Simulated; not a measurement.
```xyz
6

N    -0.1551    1.1570   -0.3423
C    -0.1897    0.2240    0.5345
B     0.1990   -1.2455    0.2482
O     0.5142   -2.3793   -0.0305
H     0.1613    0.8148   -1.2575
H    -0.5190    0.5017    1.5497
```

Level of theory: RKS r2SCAN-D4/def2-SVPD.

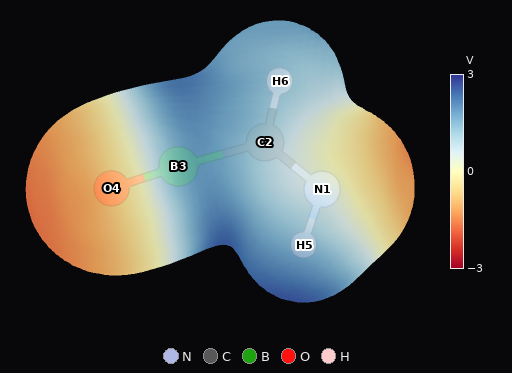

CH2BNO. The electrostatic potential painted on the density surface at 0.004 e/bohr³, seen at a tilt; the colour scale runs from red (negative) to blue (positive).

Question: Describe the electrostatic potential map.

Answer: The most negative region (about −1.7 V, or −39 kcal/mol for a unit charge) lies over O4, the most positive (about +2.6 V, or +60 kcal/mol for a unit charge) over B3 and H5. O4 is a likely acceptor of a hydrogen bond.

The r2SCAN-D4/def2-SVPD relaxation behind this (6 atoms in its input) took 23 s of wall time on 2 threads of Arm Neoverse V2, with a peak memory of 0.17 GiB. The host was shared, and the program was a development build.
